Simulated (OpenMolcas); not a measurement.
Run report: Th⁺, multiconfigurational calculation

- system: Th⁺.
- method: state-averaged CASSCF, active space 3 electrons in the shells 6d 7s, basis ANO-RCC-VQZP, DKH2 scalar Hamiltonian, spin-orbit coupling by RASSI with atomic mean-field integrals (OpenMolcas)

### Input
```
&GATEWAY
Coord
1

Th 0.0 0.0 0.0
Basis=ANO-RCC-VQZP
Group=XYZ
NoMove
AngMom=0.0 0.0 0.0
AMFI
&SEWARD
&RASSCF
FileOrb=start.orb
Symmetry=1
Spin=2
nActEl=3 0 0
Inactive=21 22
Ras2=6 0
CIRoot=70 70 1
SDav=70
CIMx=300
Iter=120 100
PrWF=0.3
OrbListing=Nothing
MaxOrb=0
Atom
>>> COPY $Project.JobIph JOB001
&RASSCF
FileOrb=start.orb
Symmetry=1
Spin=4
nActEl=3 0 0
Inactive=21 22
Ras2=6 0
CIRoot=20 20 1
SDav=20
CIMx=300
Iter=120 100
PrWF=0.3
OrbListing=Nothing
MaxOrb=0
Atom
CIOnly
>>> COPY $Project.JobIph JOB002
&RASSI
NrOfJobIphs=2 70 20
1 2 3 4 5 6 7 8 9 10 11 12 13 14 15 16 17 18 19 20 21 22 23 24 25 26 27
28 29 30 31 32 33 34 35 36 37 38 39 40 41 42 43 44 45 46 47 48 49 50 51
52 53 54 55 56 57 58 59 60 61 62 63 64 65 66 67 68 69 70
1 2 3 4 5 6 7 8 9 10 11 12 13 14 15 16 17 18 19 20
IphNames
JOB001
JOB002
EJob
SpinOrbit
DIPRint=1.0
SOCoupling=1000.0
Subsets=2
MEES
Property=10
'ANGMOM' 1 'ANGMOM' 2 'ANGMOM' 3 'MLTPL  1' 1 'MLTPL  1' 2 'MLTPL  1' 3
'AMFI' 1 'AMFI' 2 'AMFI' 3 'MLTPL  2' 6
SOProperty=3
'ANGMOM' 1 'ANGMOM' 2 'ANGMOM' 3
```

The file start.orb holds starting orbitals from an earlier step. A driver script formed the levels outside the program, from RASSI's spin-orbit matrix and the active-space energies, averaged over the components of each term or state.

Launched with:
```bash
OMP_NUM_THREADS=1 MOLCAS_MEM=1689 MOLCAS_PROJECT=a pymolcas a.inp > a.log  # once for each step of the input, in one work folder
```

### Output (extracts)
```
--- SEWARD ---
Basis set label: TH.ANO-RCC...10S9P7D5F3G2H.

      Electronic valence basis set:
      ------------------
      Associated Effective Charge  90.000000 au
      Associated Actual Charge     90.000000 au
      Nuclear Model: Point charge

      Shell  nPrim  nBasis  Cartesian Spherical Contaminant
         s      27      10        X
         p      24       9        X
         d      18       7                 X
         f      14       5                 X
         g       6       3                 X
         h       3       2                 X
                  Relativistic Douglas-Kroll-Hess integrals:
                    - DKH order of Hamiltonian: 2
                    - DKH order of Properties : 0
                  Atomic mean-field integrals
--- RASSCF ---
Wave function specifications:
      -----------------------------

      Number of closed shell electrons          86
      Number of electrons in active shells       3
      Max number of holes in RAS1 space          0
      Max nr of electrons in RAS3 space          0
      Number of inactive orbitals               43
      Number of active orbitals                  6
      Number of secondary orbitals             107
      Spin quantum number                      0.5
      State symmetry                             1
Orbital specifications:
      -----------------------

      Symmetry species                           1   2
                                                ag  au
      Frozen orbitals                            0   0
      Inactive orbitals                         21  22
      Active orbitals                            6   0
      RAS1 orbitals                              0   0
      RAS2 orbitals                              6   0
      RAS3 orbitals                              0   0
      Secondary orbitals                        45  62
      Deleted orbitals                           0   0
      Number of basis functions                 72  84
      Number of CSFs                            70
      Number of root(s) required                70
      Iter CI   SX   CI       RASSCF       Energy    max ROT     max BLB   max BLB  Level Ln srch  Step   QN
          iter iter root      energy       change     param      element    value   shift minimum  type update
 Nr of preliminary CI iterations:   1
      Total energies have been shifted. Add               -26000.00 au
        1   1   12    0  -420.29408820    0.00E+00   2.80E-02   21  27 1 -9.59E-03*  0.06   0.00    SX    NO
        2   1   12    0  -420.29435664   -2.68E-04*  2.61E-03   20  26 2 -1.97E-03*  0.06   0.00    SX    NO
        3   1   10    0  -420.29436724   -1.06E-05*  1.16E-03   21  29 1 -9.50E-04*  0.06   0.00    SX    NO
        4   1   10    0  -420.29436883   -1.59E-06*  3.57E-04   19  34 1 -4.24E-04*  0.06   0.00    SX    NO
        5   1    8    0  -420.29436920   -3.67E-07*  1.14E-04   13  57 2  2.22E-04*  0.06   0.67    QN   YES
        6   1    5    0  -420.29436932   -1.24E-07*  5.18E-06   21  28 1  5.02E-06   0.06   1.00    QN   YES
        7   1    3    0  -420.29436932    1.46E-11   4.15E-07   21  28 1  8.30E-07   0.06   0.22    QN   YES
      Convergence after  7 iterations
        8   1    3    0  -420.29436932    3.64E-12   4.15E-07   21  28 1  1.81E-07   0.06   0.22    QN   YES
      Natural orbitals and occupation numbers for root  1
      sym 1:   0.311239   0.226067   0.262471   0.814741   0.018521   1.366962
      Natural orbitals and occupation numbers for root  2
      sym 1:   0.279930   0.203524   0.312630   0.023604   0.812092   1.368221
      Natural orbitals and occupation numbers for root  3
      sym 1:   0.813454   0.213545   0.311914   0.020932   0.272580   1.367575
::    RASSCF root number  1 Total energy: -26420.37223529
::    RASSCF root number  2 Total energy: -26420.37223529
::    RASSCF root number  3 Total energy: -26420.37223529
::    RASSCF root number  4 Total energy: -26420.37223529
::    RASSCF root number  5 Total energy: -26420.37223529
::    RASSCF root number  6 Total energy: -26420.34347994
::    RASSCF root number  7 Total energy: -26420.34347994
::    RASSCF root number  8 Total energy: -26420.34347994
::    RASSCF root number  9 Total energy: -26420.32908477
::    RASSCF root number 10 Total energy: -26420.32908477
::    RASSCF root number 11 Total energy: -26420.32908477
::    RASSCF root number 12 Total energy: -26420.32908477
::    RASSCF root number 13 Total energy: -26420.32908477
::    RASSCF root number 14 Total energy: -26420.32908477
::    RASSCF root number 15 Total energy: -26420.32908477
::    RASSCF root number 16 Total energy: -26420.32908477
::    RASSCF root number 17 Total energy: -26420.32908477
::    RASSCF root number 18 Total energy: -26420.32730159
::    RASSCF root number 19 Total energy: -26420.32730159
::    RASSCF root number 20 Total energy: -26420.32730159
::    RASSCF root number 21 Total energy: -26420.32730159
::    RASSCF root number 22 Total energy: -26420.32730159
::    RASSCF root number 23 Total energy: -26420.32730159
::    RASSCF root number 24 Total energy: -26420.32730159
::    RASSCF root number 25 Total energy: -26420.31270354
::    RASSCF root number 26 Total energy: -26420.31270354
::    RASSCF root number 27 Total energy: -26420.31270354
::    RASSCF root number 28 Total energy: -26420.31270354
::    RASSCF root number 29 Total energy: -26420.31270354
::    RASSCF root number 30 Total energy: -26420.29325323
--- RASSCF ---
Wave function specifications:
      -----------------------------

      Number of closed shell electrons          86
      Number of electrons in active shells       3
      Max number of holes in RAS1 space          0
      Max nr of electrons in RAS3 space          0
      Number of inactive orbitals               43
      Number of active orbitals                  6
      Number of secondary orbitals             107
      Spin quantum number                      1.5
      State symmetry                             1
Orbital specifications:
      -----------------------

      Symmetry species                           1   2
                                                ag  au
      Frozen orbitals                            0   0
      Inactive orbitals                         21  22
      Active orbitals                            6   0
      RAS1 orbitals                              0   0
      RAS2 orbitals                              6   0
      RAS3 orbitals                              0   0
      Secondary orbitals                        45  62
      Deleted orbitals                           0   0
      Number of basis functions                 72  84
      Number of CSFs                            20
      Number of root(s) required                20
      Iter CI   SX   CI       RASSCF       Energy    max ROT     max BLB   max BLB  Level Ln srch  Step   QN
          iter iter root      energy       change     param      element    value   shift minimum  type update
 Nr of preliminary CI iterations:   1
        1   1    0    0-26420.34415852    0.00E+00   0.00E+00   21  27 1  9.69E-03*  0.00   0.00    SX    NO
      Natural orbitals and occupation numbers for root  1
      sym 1:   0.554589   0.554589   0.445411   0.445411  -0.000000   1.000000
      Natural orbitals and occupation numbers for root  2
      sym 1:   0.546422   0.546422   0.453578  -0.000000   0.453578   1.000000
      Natural orbitals and occupation numbers for root  3
      sym 1:   0.009799  -0.000000   0.990201   0.009799   0.990201   1.000000
::    RASSCF root number  1 Total energy: -26420.37018127
::    RASSCF root number  2 Total energy: -26420.37018127
::    RASSCF root number  3 Total energy: -26420.37018127
::    RASSCF root number  4 Total energy: -26420.37018127
::    RASSCF root number  5 Total energy: -26420.37018127
::    RASSCF root number  6 Total energy: -26420.37018127
::    RASSCF root number  7 Total energy: -26420.37018127
::    RASSCF root number  8 Total energy: -26420.33963220
::    RASSCF root number  9 Total energy: -26420.33963220
::    RASSCF root number 10 Total energy: -26420.33963220
::    RASSCF root number 11 Total energy: -26420.33646522
::    RASSCF root number 12 Total energy: -26420.33646522
::    RASSCF root number 13 Total energy: -26420.33646522
::    RASSCF root number 14 Total energy: -26420.33646522
::    RASSCF root number 15 Total energy: -26420.33646522
::    RASSCF root number 16 Total energy: -26420.33646522
::    RASSCF root number 17 Total energy: -26420.33646522
::    RASSCF root number 18 Total energy: -26420.30591615
::    RASSCF root number 19 Total energy: -26420.30591615
::    RASSCF root number 20 Total energy: -26420.30591615
--- RASSI ---
SPIN-FREE ENERGIES:
  (Shifted by EMIN (a.u.) =     -26420.3722352916)

 SF State       Relative EMIN(au)   Rel lowest level(eV)    D:o, cm**(-1)      L_eff

     1             0.0000000000        0.0000000000              0.0000         2.0
     2             0.0000000000        0.0000000000              0.0000         2.0
     3             0.0000000000        0.0000000000              0.0000         2.0
     4             0.0000000000        0.0000000000              0.0000         2.0
     5             0.0000000000        0.0000000000              0.0000         2.0
    71             0.0020540233        0.0558928216            450.8060         3.0
    72             0.0020540233        0.0558928216            450.8060         3.0
    73             0.0020540233        0.0558928216            450.8060         3.0
    74             0.0020540233        0.0558928216            450.8060         3.0
    75             0.0020540233        0.0558928216            450.8060         3.0
    76             0.0020540233        0.0558928216            450.8060         3.0
    77             0.0020540233        0.0558928216            450.8060         3.0
     6             0.0287553467        0.7824728469           6311.0691         1.0
     7             0.0287553467        0.7824728469           6311.0691         1.0
     8             0.0287553467        0.7824728469           6311.0691         1.0
    78             0.0326030939        0.8871753804           7155.5520         1.0
    79             0.0326030939        0.8871753804           7155.5520         1.0
    80             0.0326030939        0.8871753804           7155.5520         1.0
    81             0.0357700712        0.9733532237           7850.6232         3.0
    82             0.0357700712        0.9733532237           7850.6232         3.0
    83             0.0357700712        0.9733532237           7850.6232         3.0
    84             0.0357700712        0.9733532237           7850.6232         3.0
    85             0.0357700712        0.9733532237           7850.6232         3.0
    86             0.0357700712        0.9733532237           7850.6232         3.0
    87             0.0357700712        0.9733532237           7850.6232         3.0
    13             0.0431505173        1.1741853941           9470.4439         4.0
    14             0.0431505173        1.1741853941           9470.4439         4.0
    15             0.0431505173        1.1741853941           9470.4439         4.0
     9             0.0431505173        1.1741853941           9470.4439         4.0
    10             0.0431505173        1.1741853941           9470.4439         4.0
    11             0.0431505173        1.1741853941           9470.4439         4.0
    12             0.0431505173        1.1741853941           9470.4439         4.0
    16             0.0431505173        1.1741853941           9470.4439         4.0
    17             0.0431505173        1.1741853941           9470.4439         4.0
    18             0.0449336989        1.2227082365           9861.8070         3.0
    19             0.0449336989        1.2227082365           9861.8070         3.0
    20             0.0449336989        1.2227082365           9861.8070         3.0
    21             0.0449336989        1.2227082365           9861.8070         3.0
    22             0.0449336989        1.2227082365           9861.8070         3.0
    23             0.0449336989        1.2227082365           9861.8070         3.0
Eigenvalues of complex Hamiltonian:
   -----------------------------------
  (Shifted by EMIN (a.u.) =     -26420.3722352916)

 SO State       Relative EMIN(au)   Rel lowest level(eV)    D:o, cm**(-1)     J-value

     1            -0.0183033908        0.0000000000              0.0000         1.1
     2            -0.0183033908        0.0000000000              0.0000         1.0
     3            -0.0183033908        0.0000000001              0.0000         1.3
     4            -0.0183033908        0.0000000001              0.0000         1.3
     5            -0.0101620940        0.2215359716           1786.8081         2.2
     6            -0.0101620940        0.2215359716           1786.8081         1.3
     7            -0.0101620940        0.2215359716           1786.8081         2.0
     8            -0.0101620940        0.2215359716           1786.8081         1.5
     9            -0.0101620940        0.2215359716           1786.8081         2.3
    10            -0.0101620940        0.2215359716           1786.8081         2.3
    11            -0.0060866387        0.3324347602           2681.2672         1.0
    12            -0.0060866387        0.3324347602           2681.2672         1.0
    13            -0.0060866386        0.3324347618           2681.2672         1.3
    14            -0.0060866386        0.3324347618           2681.2672         1.3
    15             0.0011543896        0.5294731771           4270.4892         2.9
    16             0.0011543896        0.5294731771           4270.4892         2.0
    17             0.0011543896        0.5294731771           4270.4892         2.8
    18             0.0011543896        0.5294731771           4270.4892         2.7
    19             0.0011543896        0.5294731771           4270.4892         2.1
    20             0.0011543896        0.5294731771           4270.4892         2.9
    21             0.0011543896        0.5294731772           4270.4892         3.3
    22             0.0011543896        0.5294731772           4270.4892         3.3
    23             0.0040956377        0.6095086153           4916.0185         2.1
    24             0.0040956377        0.6095086154           4916.0185         1.9
    25             0.0040956377        0.6095086153           4916.0185         2.0
    26             0.0040956377        0.6095086153           4916.0185         1.9
    27             0.0040956377        0.6095086153           4916.0185         2.1
    28             0.0040956377        0.6095086154           4916.0185         1.6
    29             0.0117835079        0.8187062220           6603.3110         3.2
    30             0.0117835079        0.8187062220           6603.3110         3.2
    31             0.0117835079        0.8187062220           6603.3110         3.1
    32             0.0117835079        0.8187062220           6603.3110         3.2
    33             0.0117835079        0.8187062221           6603.3110         3.4
    34             0.0117835079        0.8187062222           6603.3110         3.9
    35             0.0117835079        0.8187062221           6603.3110         3.4
    36             0.0117835079        0.8187062222           6603.3110         3.8
    37             0.0117835079        0.8187062223           6603.3110         4.3
    38             0.0117835079        0.8187062223           6603.3110         4.3
    39             0.0192234791        1.0211581520           8236.1959         1.3
    40             0.0192234791        1.0211581520           8236.1959         1.3
    41             0.0192234791        1.0211581521           8236.1959         1.0
Weights of the five most important spin-orbit-free states for each spin-orbit state.

 SO State  Total energy (au)           Spin-free states, spin, and weights
 -------------------------------------------------------------------------------------------------------
    1        -0.018303      77 1.5  0.1595   75 1.5  0.1496   76 1.5  0.1270    1 0.5  0.1158    2 0.5  0.1002
    2        -0.018303      77 1.5  0.1613   75 1.5  0.1443   76 1.5  0.1387    1 0.5  0.1062    2 0.5  0.0916
    3        -0.018303      72 1.5  0.1775   71 1.5  0.1754    4 0.5  0.1178    5 0.5  0.1072   73 1.5  0.0893
    4        -0.018303      72 1.5  0.1771   71 1.5  0.1752    4 0.5  0.1084    5 0.5  0.1065   73 1.5  0.0909
    5        -0.010162      77 1.5  0.1626   76 1.5  0.1435   75 1.5  0.1398   74 1.5  0.1049   71 1.5  0.0930
    6        -0.010162      77 1.5  0.1702   76 1.5  0.1646   75 1.5  0.1502   73 1.5  0.1185   74 1.5  0.1049
    7        -0.010162      77 1.5  0.1959   75 1.5  0.1440   76 1.5  0.1304   72 1.5  0.1241   71 1.5  0.1237
    8        -0.010162      76 1.5  0.1720   73 1.5  0.1659   74 1.5  0.1604   75 1.5  0.1434   77 1.5  0.1425
    9        -0.010162      72 1.5  0.2106   71 1.5  0.2100   73 1.5  0.1424   74 1.5  0.1403    4 0.5  0.0596
   10        -0.010162      72 1.5  0.2108   71 1.5  0.2084   73 1.5  0.1550   74 1.5  0.1249    4 0.5  0.0628
   11        -0.006087       1 0.5  0.1707    3 0.5  0.1398    2 0.5  0.1395   77 1.5  0.0896   75 1.5  0.0811
   12        -0.006087       1 0.5  0.1697    3 0.5  0.1395    2 0.5  0.1392   77 1.5  0.0895   75 1.5  0.0810
```

### Spin-orbit levels, grouped by J and assigned (the lowest 15)

```tsv
Configuration	Level	E (cm⁻¹)	LS purity (%)	Landé g
6d² 7s	⁴F₃/₂	0	63	0.551
6d² 7s	⁴F₅/₂	1,787	80	1.057
6d² 7s	²D₃/₂	2,681	56	0.660
6d² 7s	⁴F₇/₂	4,270	98	1.236
6d² 7s	²D₅/₂	4,916	75	1.177
6d² 7s	⁴F₉/₂	6,603	96	1.326
6d³	⁴F₃/₂	8,236	88	0.455
6d³	²P₁/₂	8,593	69	1.271
6d² 7s	⁴P₁/₂	9,631	71	2.118
6d³	⁴F₅/₂	9,723	93	1.035
6d³	²P₃/₂	9,768	71	1.354
6d² 7s	⁴P₃/₂	10,680	84	1.647
6d³	⁴F₇/₂	11,180	76	1.157
6d² 7s	⁴P₅/₂	11,870	89	1.554
6d² 7s	J = 9/2 (even, mixed)	12,200	49	1.209
```

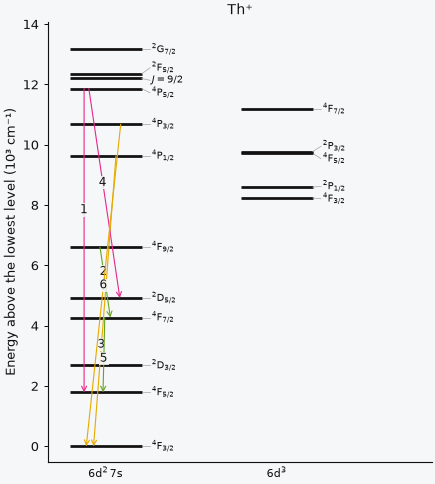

**Figure 1.** Levels of Th⁺ with 6 numbered transitions. Rates are at computed energies.

| No. | Upper | Lower | Type | λ (vacuum) | A (s⁻¹) |
| --- | --- | --- | --- | --- | --- |
| 1 | 6d² 7s ⁴P₅/₂ | 6d² 7s ⁴F₅/₂ | M1 | 992 nm | 0.24 |
| 2 | 6d² 7s ⁴F₉/₂ | 6d² 7s ⁴F₇/₂ | M1 | 4.29 µm | 0.33 |
| 3 | 6d² 7s ⁴P₁/₂ | 6d² 7s ⁴F₃/₂ | E2 | 1040 nm | 0.35 |
| 4 | 6d² 7s ⁴P₅/₂ | 6d² 7s ²D₅/₂ | M1 | 1440 nm | 0.37 |
| 5 | 6d² 7s ⁴F₇/₂ | 6d² 7s ⁴F₅/₂ | M1 | 4.03 µm | 0.53 |
| 6 | 6d² 7s ⁴P₃/₂ | 6d² 7s ⁴F₃/₂ | M1 | 936 nm | 0.36 |

Line 5 has the largest rate; it falls in the infrared region.

### Results in brief

- outcome: converged
- lowest level: 6d² 7s ⁴F₃/₂
- first excited level: 6d² 7s ⁴F₅/₂, 1,787 cm⁻¹
- energy of the lowest spin-free term: −26420.37224 hartree
- energy of the lowest spin-orbit level: −26420.39054 hartree
- largest spread among components of a term: 0.0 cm⁻¹
- hardware: 1 thread of Intel Xeon @ 2.90GHz (Ice Lake), 64 GiB of memory available, shared host
- wall time: 67 s

### Remarks

Without dynamic correlation the gaps between configurations can be off by an electronvolt or more. To bear in mind: single d shell misplaces d against s configurations; lowest computed level is not the listed ground level; only configurations of the active space are included.
